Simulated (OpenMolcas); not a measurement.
Excited-state calculation of CH$_{4}$ (part 1 of 2)

- system: CH$_{4}$, SMILES C
- method: CASPT2/ANO-L-VDZP (OpenMolcas 26.06)

The geometry comes from this level: PBE0-D4/def2-TZVP.

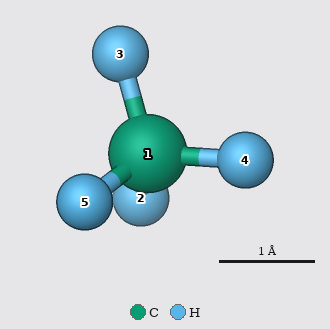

The structure as given in the input (ball-and-stick view, seen at a tilt; atoms are numbered from 1 in the order of the input).

### The input
```
&GATEWAY
  XBAS
  C.ANO-L-VDZP
  H.ANO-L-VDZP
  End of Basis
  ZMAT
  C1
  H2 1 1.089655
  H3 1 1.089629 2 109.47002
  H4 1 1.089678 3 109.47246 2 120.00027
  H5 1 1.089619 3 109.4778 2 -119.99628
  End of ZMAT

&SEWARD

&RASSCF
  FILEORB = $CurrDir/step2.RasOrb
  SPIN = 1
  NACTEL = 8 0 0
  INACTIVE = 1
  RAS2 = 8
  CIROOT = 2 2 1
  ORBLISTING = Nothing
  ORBAPPEAR = Compact

&CASPT2
  XMULTISTATE = all
  DWMS = 1
  DWTYPE = 3
  IPEA = 0

&RASSI
  NROFJOBIPHS = 1 all
  IPHNAMES
  JOBMIX
  EJOB
```

Launch command:
```bash
export MOLCAS_MEM=1860
pymolcas step8.inp > step8.log
```

### What the program printed
```
--- Start Module: gateway ---

                                              &GATEWAY

                       available to each process: 1.9 GB of memory, 1 thread

++    Symmetry information:
      ---------------------

                    Character Table for C1

                             E
                    a        1  x, y, xy, Rz, z, xz, Ry, yz, Rx, I
--

++    Basis set information:
      ----------------------

      Basis set label: C.ANO-L...3S2P1D.

      Electronic valence basis set:
      ------------------
      Associated Effective Charge   6.000000 au
      Associated Actual Charge      6.000000 au
      Nuclear Model: Point charge

      Shell  nPrim  nBasis  Cartesian Spherical Contaminant
         s      14       3        X
         p       9       2        X
         d       4       1                 X

      Basis set label: H.ANO-L...2S1P.

      Electronic valence basis set:
      ------------------
      Associated Effective Charge   1.000000 au
      Associated Actual Charge      1.000000 au
      Nuclear Model: Point charge

      Shell  nPrim  nBasis  Cartesian Spherical Contaminant
         s       8       2        X
         p       4       1        X
--

++    Molecular structure info:
      -------------------------

                    ************************************************
                    **** Cartesian Coordinates / bohr, angstrom ****
                    ************************************************

     Center  Label                x              y              z                     x              y              z
        1      C1               0.000000       0.000000       0.000000              0.000000       0.000000       0.000000
        2      H2               0.000000       0.000000       2.059150              0.000000       0.000000       1.089655
        3      H3               1.941353       0.000000      -0.686326              1.027320       0.000000      -0.363188
        4      H4              -0.970738       1.681307      -0.686404             -0.513693       0.889709      -0.363230
        5      H5              -0.970807      -1.681228      -0.686166             -0.513729      -0.889667      -0.363104

                    ***************************************
                    *    InterNuclear Distances / bohr    *
                    ***************************************

               1 C1            2 H2            3 H3            4 H4            5 H5
    1 C1       0.000000
    2 H2       2.059150        0.000000
    3 H3       2.059100        3.362512        0.000000
    4 H4       2.059193        3.362617        3.362598        0.000000
    5 H5       2.059081        3.362403        3.362618        3.362534        0.000000

                    *******************************************
                    *    InterNuclear Distances / angstrom    *
                    *******************************************

               1 C1            2 H2            3 H3            4 H4            5 H5
    1 C1       0.000000
    2 H2       1.089655        0.000000
    3 H3       1.089629        1.779365        0.000000
    4 H4       1.089678        1.779420        1.779410        0.000000
    5 H5       1.089619        1.779307        1.779421        1.779377        0.000000

                    **************************************
                    *    Valence Bond Angles / degree    *
                    **************************************
                          Atom centers                 Phi
                      2 H2       1 C1       3 H3       109.47
                      2 H2       1 C1       4 H4       109.47
                      2 H2       1 C1       5 H5       109.47
                      3 H3       1 C1       4 H4       109.47
                      3 H3       1 C1       5 H5       109.48
                      4 H4       1 C1       5 H5       109.47
--

            Nuclear Potential Energy             13.43976334 au

--- Stop Module: gateway /rc=_RC_ALL_IS_WELL_ ---

--- Start Module: seward ---

                                              &SEWARD

                       available to each process: 1.9 GB of memory, 1 thread

               SEWARD will generate:
                  Multipole Moment integrals up to order  2
                  Kinetic Energy integrals
                  Nuclear Attraction integrals (point charge)
                  One-Electron Hamiltonian integrals
                  Velocity integrals
                  Orbital angular momentum around ( -0.0000   0.0000   0.0000 )
                  Velocity quadrupole around ( -0.0000   0.0000   0.0000 )
                  Two-Electron Repulsion integrals

                   Integrals are discarded if absolute value <: 1.00E-14
                   Integral cutoff threshold is set to       <: 1.00E-16

            Nuclear Potential Energy             13.43976334 au

      Basis set specifications :
      Symmetry species         a
      Basis functions           34

--- Stop Module: seward /rc=_RC_ALL_IS_WELL_ ---
--- Module seward spent 1 second ---

--- Start Module: rasscf ---

                                              &RASSCF

                       available to each process: 1.9 GB of memory, 1 thread

      Header of the ONEINT file:
      --------------------------

      OrdInt status: non-squared

      Cartesian coordinates in angstrom:
      -----------------------------------------------------
      No.  Label        X            Y            Z
      -----------------------------------------------------
       1   C1         0.00000000   0.00000000   0.00000000
       2   H2         0.00000000   0.00000000   1.08965500
       3   H3         1.02731968   0.00000000  -0.36318814
       4   H4        -0.51369256   0.88970914  -0.36322961
       5   H5        -0.51372873  -0.88966741  -0.36310365
      -----------------------------------------------------
      Nuclear repulsion energy =   13.43976334

++    Wave function specifications:
      -----------------------------

      Number of closed shell electrons           2
      Number of electrons in active shells       8
      Max number of holes in RAS1 space          0
      Max nr of electrons in RAS3 space          0
      Number of inactive orbitals                1
      Number of active orbitals                  8
      Number of secondary orbitals              25
      Spin quantum number                      0.0
      State symmetry                             1
--

++    Orbital specifications:
      -----------------------

      Symmetry species                           1
                                                 a
      Frozen orbitals                            0
      Inactive orbitals                          1
      Active orbitals                            8
      RAS1 orbitals                              0
      RAS2 orbitals                              8
      RAS3 orbitals                              0
      Secondary orbitals                        25
      Deleted orbitals                           0
      Number of basis functions                 34
--

++    CI expansion specifications:
      ----------------------------

      Number of CSFs                          1764
      Number of spin combinations             2485
      Number of determinants                  4900
      Number of root(s) required                 2
      Root chosen for geometry opt.              2
      CI roots used                              1     2
      weights                                0.500 0.500
      highest root included in the CI            2
      max. size of the explicit Hamiltonian    200
--

++    Optimization specifications:
      ----------------------------

      RASSCF algorithm: Conventional
      Maximum number of macro iterations       200
      Maximum number of SX iterations          100
      Threshold for RASSCF energy            1.000E-08
      Threshold for max MO rotation          1.000E-01
      Threshold for max BLB element          1.000E-04
      Level shift parameter                  5.000E-01
      Make Quasi-Newton update
--

      The MO-coefficients are taken from the file:
      step2.RasOrb
      Title: RASSCF average (pseudo-natural) orbitals

      Total molecular charge    0.00

      ************************************************************************************************************************
      *                                            Wave function control section                                             *
      ************************************************************************************************************************

                                         RASSCF iterations: Energy and convergence statistics
                                         ----------------------------------------------------

          iter iter root      energy       change     param      element    value   shift minimum  type update hh:mm:ss
 Nr of preliminary CI iterations:   4
        1   1    4    0   -40.06663085    0.00E+00  -5.69E-04    5  18 1  2.45E-04*  0.00   0.00    SX    NO    0:00:00
        2   1    4    0   -40.06663109   -2.42E-07* -2.59E-04    5  18 1  7.26E-05   0.00   0.00    SX    NO    0:00:00
        3   1    4    0   -40.06663112   -3.69E-08*  1.24E-04    5  18 1  3.55E-05   0.00   0.00    SX    NO    0:00:00
        4   7    4    0   -40.06663293   -1.80E-06* -1.95E-04    5  18 1 -1.75E-04*  0.00   0.00    SX    NO    0:00:00
        5   4    4    0   -40.06663303   -9.85E-08* -2.94E-04    5  18 1 -6.07E-05   0.00   1.42    QN   YES    0:00:00
        6   4    4    0   -40.06663306   -3.20E-08*  3.02E-04    5  24 1 -1.72E-05   0.00   1.49    QN   YES    0:00:00
        7   4    3    0   -40.06663307   -1.33E-08* -2.12E-04    5  10 1  2.03E-05   0.00   1.50    QN   YES    0:00:00
        8   3    3    0   -40.06663308   -4.47E-09  -5.58E-05    5  10 1  9.99E-06   0.00   1.30    QN   YES    0:00:00
      Convergence after  8 iterations
        9   1    3    0   -40.06663308   -7.66E-10  -5.58E-05    5  13 1  2.52E-06   0.00   1.30    QN   YES    0:00:00

      ************************************************************************************************************************
                                                      Wave function printout:
                       occupation of active orbitals, and spin coupling of open shells (u,d: Spin up or down)
      ************************************************************************************************************************

      Note: transformation to natural orbitals
      has been made, which may change the order of the CSFs.

      printout of CI-coefficients larger than  0.05 for root  1
      energy=     -40.261797
      conf/sym  11111111     Coeff  Weight
             1  22220000  -0.98348 0.96723
            20  22200200   0.06383 0.00407
            32  22ud0ud0  -0.05074 0.00257
            63  22020020   0.06383 0.00407

      printout of CI-coefficients larger than  0.05 for root  2
      energy=     -39.871469
      conf/sym  11111111     Coeff  Weight
            13  2u22000d  -0.98226 0.96483
           185  2u20020d   0.06532 0.00427
           410  2u02002d   0.06532 0.00427

      Natural orbitals and occupation numbers for root  1
      sym 1:   1.985111   1.998608   1.979257   1.979258   0.017997   0.019485   0.019487   0.000797

      Natural orbitals and occupation numbers for root  2
      sym 1:   1.988480   1.016867   1.977227   1.977235   0.013950   0.020686   0.020688   0.984867

      ************************************************************************************************************************
      *                                                    Final results                                                     *
      ************************************************************************************************************************

++    Final optimization conditions:
      ------------------------------

      Average CI energy                             -40.06663308
      RASSCF energy for state  2                    -39.87146928
      Super-CI energy                                -0.00000000
      RASSCF energy change                            0.00000000
      Max change in MO coefficients               7.499E-05
      Max non-diagonal density matrix element    -5.578E-05
      Maximum BLB matrix element                  2.517E-06
      (orbital pair   5,  13 in symmetry   1)
      Norm of electronic gradient            9.532E-02
--

      Final state energy(ies):
      ------------------------

::    RASSCF root number  1 Total energy:    -40.26179687
::    RASSCF root number  2 Total energy:    -39.87146928
      Von Neumann Entropy (Root   1) =  0.23732

      Mulliken population analysis for root number:  1
      -----------------------------------------------

++    Molecular charges:
      ------------------

      Mulliken charges per centre
      ---------------------------

                C1      H2      H3      H4      H5
      Total    5.9379  1.0100  1.0322  1.0100  1.0100

      N-E      0.0621 -0.0100 -0.0322 -0.0100 -0.0100

      Total electronic charge=   10.000000

      Total            charge=   -0.000000
--

      Expectation values of various properties for root number:  1
      -----------------------------------------------------------

++    Molecular properties:
      ---------------------

      Charge (e):
                      =   -0.0000
      Dipole Moment (debye):
      Origin of the operator (angstrom)=   -0.0000    0.0000    0.0000
                   X= -1.5034E-01               Y= -3.3360E-05               Z=  5.3157E-02           Total=  1.5946E-01
      Quadrupole Moment (debye*angstrom):
      Origin of the operator (angstrom)=   -0.0000    0.0000    0.0000
                  XX= -8.0236E+00              XY=  3.4770E-05              XZ= -3.7152E-02              YY= -8.1289E+00
                  YZ= -1.5880E-04              ZZ= -8.1158E+00
      In traceless form (debye*angstrom)
                  XX=  9.8743E-02              XY=  5.2155E-05              XZ= -5.5728E-02              YY= -5.9174E-02
                  YZ= -2.3820E-04              ZZ= -3.9569E-02
--

      LoProp population analysis for root number:  1
      -----------------------------------------------

++    LoProp analysis:
      ----------------

++    Static properties:
      ------------------

      LoProp Charges per center

                   C1       H2       H3       H4       H5
      Nuclear      6.0000   1.0000   1.0000   1.0000   1.0000
      Electronic  -6.4459  -0.8881  -0.8898  -0.8881  -0.8881

      Total       -0.4459   0.1119   0.1102   0.1119   0.1119
--

      Natural Bond Order analysis for root number:  1

++    Natural Bond Order analysis
      ---------------------------
      Based on LoProp computed density
      -------------------------------------------------------------------------------------
      Atom A       Atom B       Bond Order
      -------------------------------------------------------------------------------------
      NBO located      0.993 non-bonded electrons on atom C1
      The remaining    5.647 electrons are to be considered as diffuse
--

--

      Von Neumann Entropy (Root   2) =  1.22678

      Mulliken population analysis for root number:  2
      -----------------------------------------------

++    Molecular charges:
      ------------------

      Mulliken charges per centre
      ---------------------------

                C1      H2      H3      H4      H5
      Total    5.4591  1.1696  1.0322  1.1696  1.1696

      N-E      0.5409 -0.1696 -0.0322 -0.1696 -0.1696

      Total electronic charge=   10.000000

      Total            charge=   -0.000000
--

      Expectation values of various properties for root number:  2
      -----------------------------------------------------------

++    Molecular properties:
      ---------------------

      Charge (e):
                      =   -0.0000
      Dipole Moment (debye):
      Origin of the operator (angstrom)=   -0.0000    0.0000    0.0000
                   X=  2.5383E-01               Y=  2.1547E-04               Z= -8.9749E-02           Total=  2.6923E-01
      Quadrupole Moment (debye*angstrom):
      Origin of the operator (angstrom)=   -0.0000    0.0000    0.0000
                  XX= -1.7048E+01              XY= -6.6091E-04              XZ= -6.6367E-01              YY= -1.8924E+01
                  YZ=  1.8915E-04              ZZ= -1.8689E+01
      In traceless form (debye*angstrom)
                  XX=  1.7585E+00              XY= -9.9137E-04              XZ= -9.9550E-01              YY= -1.0554E+00
                  YZ=  2.8372E-04              ZZ= -7.0306E-01
--

      LoProp population analysis for root number:  2
      -----------------------------------------------

++    LoProp analysis:
      ----------------

++    Static properties:
      ------------------
```

Cost: the OpenMolcas run behind this (5 atoms in its input) took 6.6 s of wall time on one thread of AMD EPYC 7R43 (Zen 3). The host was shared, so the time is rough.
